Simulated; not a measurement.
# AlP: Seebeck coefficient, conductivity and power factor with electrons

AlP, cubic, space group F4̄3m (No. 216), with a = 5.468 Å, at 300 K. Bands from Quantum ESPRESSO (PBEsol, 18 × 18 × 18 k-points) were interpolated to a fine mesh. The Boltzmann equation is solved for rigid bands with a constant relaxation time τ. The cell was relaxed with the same functional.

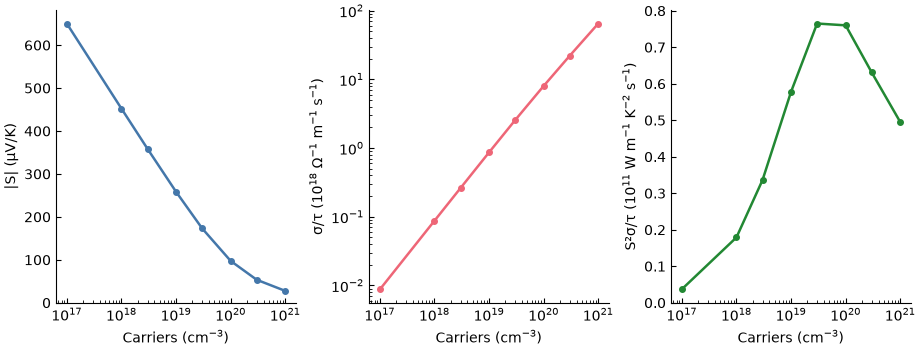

More electrons conduct better but lower |S|; S²σ weighs the two. Of the dopings shown, 3 × 10¹⁹ cm⁻³ gives the largest S²σ/τ, 7.65 × 10¹⁰ W m⁻¹ K⁻² s⁻¹, with |S| = 173 µV/K. To turn this into a power factor one needs τ, which these bands don't give: with τ = 10 fs it would be 7.6 µW cm⁻¹ K⁻². Whether the crystal can be doped that far is another question.

Unless a measurement is named, the values are calculated.

Wall times in the study that this comes from, which may hold more runs than are used here (Quantum ESPRESSO's pw.x, PBEsol, AlP, 2 atoms, cutoff 40 Ry), all on 4 MPI ranks of Intel Xeon 6975P-C (Granite Rapids), shared host:

| run | k-mesh | dense mesh | runs | wall time |
| --- | --- | --- | --- | --- |
| SCF | 6×6×6 | – | 1 | 2.1 s |
| cell relaxation | 8×8×8 | – | 1 | 6.4 s |
| SCF | 8×8×8 | – | 1 | 2.8 s |
| states at fixed density | 18×18×18 | 18×18×18 | 1 | 11 s |
| bands at fixed density | – | – | 2 | 3.7 to 5.8 s each |

Each time is that of one step. Some steps read the files of earlier runs, which need not all be listed here.

[This study's Quantum ESPRESSO runs used version 7.5.]
